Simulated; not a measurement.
**C₂H₂In: geometry relaxation**

System: C₂H₂In, multiplicity 2.
Method: r2SCAN/def2-SVP, UKS, core potentials def2-SVP.

Figures and captions count atoms from 1; the log counts them from 0 in places.

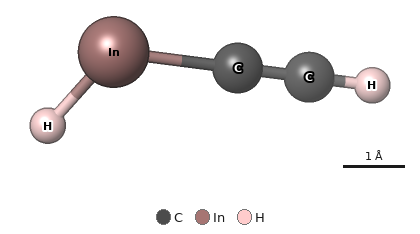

Figure 1. The starting structure (ball-and-stick view, seen at a tilt). Sticks mark near contacts. Bond lengths as drawn: C–C 1.21 Å, C–H 1.07 Å, C–In 2.10 Å and H–In 1.71 Å.

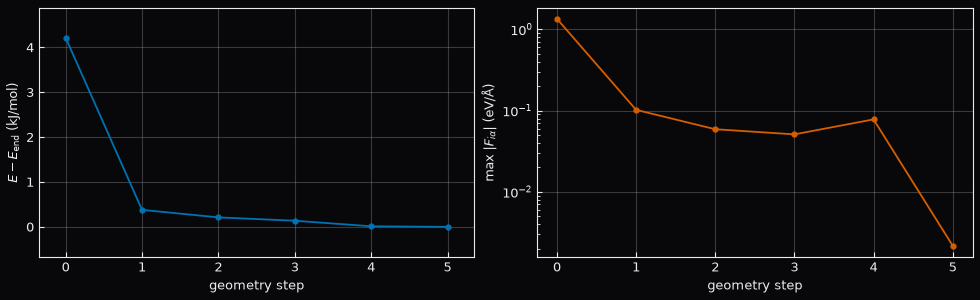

Figure 2. Progress of the relaxation, step by step (the first geometry is step 0 here and step 1 in the log).

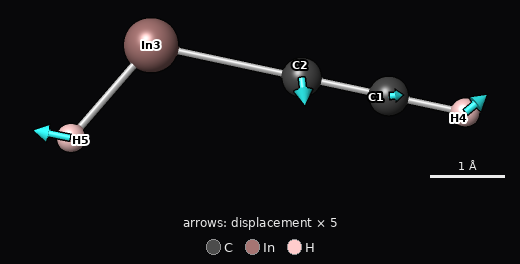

Figure 3. The starting structure with the displacements as teal arrows, magnified 5 times (ball-and-stick view, seen at a tilt). The two geometries are laid on each other by the best rigid fit. The largest move after the best rigid fit is that of H5, 0.11 Å. Largest moves by element: H 0.11 Å, C 0.09 Å, In 0.01 Å. Distances before and after: In3–H5 1.713 → 1.764 Å, C2–In3 2.097 → 2.135 Å, C1–C2 1.210 → 1.228 Å, C1–H4 1.067 → 1.077 Å. Among the angles that change: C1–C2–In3 180.0° → 173.4°. After 5 geometry steps the energy has fallen by 4.21 kJ/mol. The largest force component goes from 1.3 to 0.0022 eV/Å. (Atoms are counted from 1 in the order of the input.)

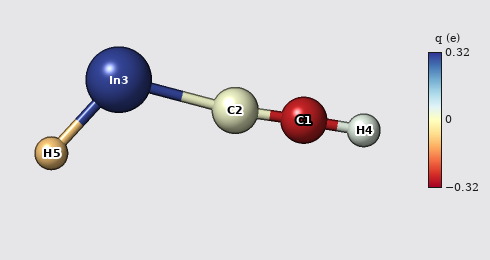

Figure 4. Mulliken charges, as the colour of each atom (ball-and-stick view, seen on its broad side; atoms are numbered from 1 in the order of the input). By element: C −0.27 to +0.02, In +0.30 and H −0.09 to +0.05 e.

The input that produced these results follows, with the program's output.

The input
```yaml
crystal:
  periodic: [false, false, false]
  atoms:
    - {symbol: C, position_ang: [-0.186600, -1.928000, 0.015100]}
    - {symbol: C, position_ang: [-0.070400, -0.723400, 0.005900]}
    - {symbol: In, position_ang: [0.131900, 1.363900, -0.010600]}
    - {symbol: H, position_ang: [-0.289000, -2.989600, 0.023300]}
    - {symbol: H, position_ang: [-0.259400, 2.195500, 1.435000]}
basis:
  gaussian:
    orbitals: def2-SVP
magnetization:
  spin_polarized: true
  initial_magnetization: 1
hamiltonian:
  xc: r2scan
relax: {}
```

Launched with:
```bash
dft run in.yaml --threads 1 --pin off --max-ram 3480MiB --events-out events.jsonl --progress --plain --runs-dir runs
```

Output
```
The last accepted step is kept in runs//last_step.txt (removed where the run ends without a failure and the disk answers)
Functional definition: r2SCAN
  name "r2SCAN"
  parameter k0 = 0.174
  parameter k1 = 0.065
  parameter a1 = 4.9479
  exchange = r2scan_x(k0 = k0, k1 = k1, a1 = a1)
  correlation = r2scan_c
748 factors; their error is unknown
mean field evaluation 1: about -7268.3946 eV, gradient 3.4e1 eV
mean field evaluation 2: about -7193.9166 eV, gradient 8.9e1 eV
mean field evaluation 4: about -7273.4776 eV, gradient 2.2e1 eV
mean field evaluation 8: about -7275.9042 eV, gradient 2.3e-1 eV
mean field evaluation 16: about -7275.8900 eV, gradient 1.3e-3 eV
mean field -7275.88997224 eV, -267.3840247044 hartree, gradient 8.6e-5 eV, S^2 0.754586; 0 other end points of the search recorded, 0 dependent functions left out
the calculation of the forces begins
reference -7275.88998923 eV, -267.3840253289 hartree; 18, 17 occupied and 46, 47 virtual orbitals, 748 factors
relax step   1: F+E_penalty+E_count = -7275.88997224 eV  Δ(F+E_penalty+E_count) = +0.000e0 eV  max|allowed force component| = 1.348e0 eV/Å  Δτ_max = 0.0000 Å  (35 SCF iters, accepted)
these checks for a lower state are left out or cut short: starts, cluster_reference, orbital_swaps, neighbouring_geometries, increment
748 factors; their error is unknown
mean field -7275.92973069 eV, -267.3854858007 hartree, gradient 2.6e-5 eV, S^2 0.755742; 0 other end points of the search recorded, 0 dependent functions left out
the calculation of the forces begins
reference -7275.92974762 eV, -267.3854864228 hartree; 18, 17 occupied and 46, 47 virtual orbitals, 748 factors
relax step   2: F+E_penalty+E_count = -7275.92973069 eV  Δ(F+E_penalty+E_count) = -3.976e-2 eV  max|allowed force component| = 1.022e-1 eV/Å  Δτ_max = 0.0788 Å  (40 SCF iters, accepted)
these checks for a lower state are left out or cut short: starts, cluster_reference, orbital_swaps, neighbouring_geometries, increment
748 factors; their error is unknown
mean field evaluation 32: about -7275.9315 eV, gradient 2.7e-5 eV
mean field -7275.93146255 eV, -267.3855494451 hartree, gradient 1.8e-5 eV, S^2 0.755703; 0 other end points of the search recorded, 0 dependent functions left out
the calculation of the forces begins
reference -7275.93147949 eV, -267.3855500676 hartree; 18, 17 occupied and 46, 47 virtual orbitals, 748 factors
relax step   3: F+E_penalty+E_count = -7275.93146255 eV  Δ(F+E_penalty+E_count) = -1.732e-3 eV  max|allowed force component| = 5.903e-2 eV/Å  Δτ_max = 0.0177 Å  (39 SCF iters, accepted)
these checks for a lower state are left out or cut short: starts, cluster_reference, orbital_swaps, neighbouring_geometries, increment
748 factors; their error is unknown
mean field -7275.93223853 eV, -267.3855779620 hartree, gradient 1.7e-5 eV, S^2 0.755700; 0 other end points of the search recorded, 0 dependent functions left out
the calculation of the forces begins
reference -7275.93225548 eV, -267.3855785848 hartree; 18, 17 occupied and 46, 47 virtual orbitals, 748 factors
relax step   4: F+E_penalty+E_count = -7275.93223853 eV  Δ(F+E_penalty+E_count) = -7.760e-4 eV  max|allowed force component| = 5.103e-2 eV/Å  Δτ_max = 0.0148 Å  (39 SCF iters, accepted)
these checks for a lower state are left out or cut short: starts, cluster_reference, orbital_swaps, neighbouring_geometries, increment
748 factors; their error is unknown
mean field -7275.93352034 eV, -267.3856250677 hartree, gradient 2.0e-5 eV, S^2 0.755750; 0 other end points of the search recorded, 0 dependent functions left out
the calculation of the forces begins
reference -7275.93353731 eV, -267.3856256912 hartree; 18, 17 occupied and 46, 47 virtual orbitals, 748 factors
relax step   5: F+E_penalty+E_count = -7275.93352034 eV  Δ(F+E_penalty+E_count) = -1.282e-3 eV  max|allowed force component| = 7.799e-2 eV/Å  Δτ_max = 0.0434 Å  (39 SCF iters, accepted)
these checks for a lower state are left out or cut short: starts, cluster_reference, orbital_swaps, neighbouring_geometries, increment
748 factors; their error is unknown
mean field -7275.93364688 eV, -267.3856297180 hartree, gradient 2.5e-5 eV, S^2 0.755742; 0 other end points of the search recorded, 0 dependent functions left out
the calculation of the forces begins
reference -7275.93366385 eV, -267.3856303414 hartree; 18, 17 occupied and 46, 47 virtual orbitals, 748 factors
relax step   6: F+E_penalty+E_count = -7275.93364688 eV  Δ(F+E_penalty+E_count) = -1.265e-4 eV  max|allowed force component| = 2.172e-3 eV/Å  Δτ_max = 0.0032 Å  (32 SCF iters, accepted)
748 factors; their error is unknown
mean field evaluation 64: about -7275.9450 eV, gradient 2.5e-1 eV
mean field -7275.93364688 eV, -267.3856297180 hartree, gradient 2.5e-5 eV, S^2 0.755742; 1 other end points of the search recorded, 0 dependent functions left out
the calculation of the forces begins
reference -7275.93366385 eV, -267.3856303414 hartree; 18, 17 occupied and 46, 47 virtual orbitals, 748 factors
Total energy: -7275.93366385 eV, -267.3856303414 hartree
Atom 0 at    -0.186546    -1.969803     0.002974 Å, force     0.000424    -0.000050    -0.001328 eV/Å
Atom 1 at    -0.097583    -0.747875     0.083330 Å, force     0.000014     0.002172     0.000591 eV/Å
Atom 2 at     0.133040     1.372916    -0.011864 Å, force    -0.000109    -0.000233     0.000268 eV/Å
Atom 3 at    -0.273080    -3.042082    -0.041475 Å, force    -0.000382    -0.002161     0.000552 eV/Å
Atom 4 at    -0.249331     2.305244     1.435736 Å, force     0.000053     0.000272    -0.000084 eV/Å
Dipole moment:     0.036744     0.071246    -0.092475 e Å
```

Trajectory as extended XYZ (Å, eV, eV/Å), 6 frames, from step=1 to step=6
```
5
Properties=species:S:1:pos:R:3:forces:R:3 step=1 energy=-7275.88997
C    -0.1866   -1.9280    0.0151   -0.1080  -1.3484  -0.0575
C    -0.0704   -0.7234    0.0059    0.0930   1.2422   0.0729
In    0.1319    1.3639   -0.0106    0.1694   0.2297  -0.4547
H    -0.2890   -2.9896    0.0233   -0.0396  -0.3961   0.0069
H    -0.2594    2.1955    1.4350   -0.1148   0.2725   0.4324
5
Properties=species:S:1:pos:R:3:forces:R:3 step=2 energy=-7275.92973
C    -0.1875   -1.9621    0.0081    0.0301   0.1022  -0.0629
C    -0.0733   -0.7400    0.0101   -0.0363  -0.0409   0.1002
In    0.1366    1.3830   -0.0195    0.0031   0.0822   0.0140
H    -0.2879   -3.0318    0.0077   -0.0106  -0.0925   0.0054
H    -0.2613    2.2694    1.4623    0.0136  -0.0510  -0.0567
5
Properties=species:S:1:pos:R:3:forces:R:3 step=3 energy=-7275.93146
C    -0.1883   -1.9599    0.0111    0.0233   0.0433  -0.0590
C    -0.0784   -0.7370    0.0268   -0.0201  -0.0311   0.0532
In    0.1392    1.3889   -0.0259   -0.0028  -0.0230   0.0019
H    -0.2854   -3.0321   -0.0002   -0.0045  -0.0005   0.0135
H    -0.2606    2.2585    1.4569    0.0042   0.0113  -0.0095
5
Properties=species:S:1:pos:R:3:forces:R:3 step=4 energy=-7275.93224
C    -0.1882   -1.9618    0.0105    0.0176   0.0103  -0.0510
C    -0.0830   -0.7389    0.0407   -0.0135  -0.0150   0.0376
In    0.1383    1.3867   -0.0238   -0.0031  -0.0368  -0.0012
H    -0.2824   -3.0349   -0.0104   -0.0026   0.0236   0.0147
H    -0.2581    2.2672    1.4518    0.0017   0.0179   0.0000
5
Properties=species:S:1:pos:R:3:forces:R:3 step=5 energy=-7275.93352
C    -0.1875   -1.9697    0.0060    0.0101   0.0519  -0.0161
C    -0.0968   -0.7467    0.0812   -0.0077  -0.0780   0.0012
In    0.1338    1.3753   -0.0135   -0.0020  -0.0172   0.0011
H    -0.2731   -3.0430   -0.0416   -0.0003   0.0380   0.0120
H    -0.2499    2.3025    1.4367   -0.0001   0.0053   0.0019
5
Properties=species:S:1:pos:R:3:forces:R:3 step=6 energy=-7275.93365
C    -0.1865   -1.9698    0.0030    0.0004  -0.0001  -0.0013
C    -0.0976   -0.7479    0.0833    0.0000   0.0022   0.0006
In    0.1330    1.3729   -0.0119   -0.0001  -0.0002   0.0003
H    -0.2731   -3.0421   -0.0415   -0.0004  -0.0022   0.0006
H    -0.2493    2.3052    1.4357    0.0001   0.0003  -0.0001
```

Results in brief

| quantity | value |
| --- | --- |
| outcome | converged |
| total energy | −267.385630 hartree |
| basis functions | 64 |
| largest force | 0.002 eV/Å |
| ⟨S²⟩ | 0.756 |
| SCF solution under orbital rotations | stable |
| dipole moment | 0.59 D |
| hardware | 1 thread of Arm Neoverse V2, 112 GiB of memory available, shared host |
| wall time | 39 s |
| peak memory | 0.17 GiB |
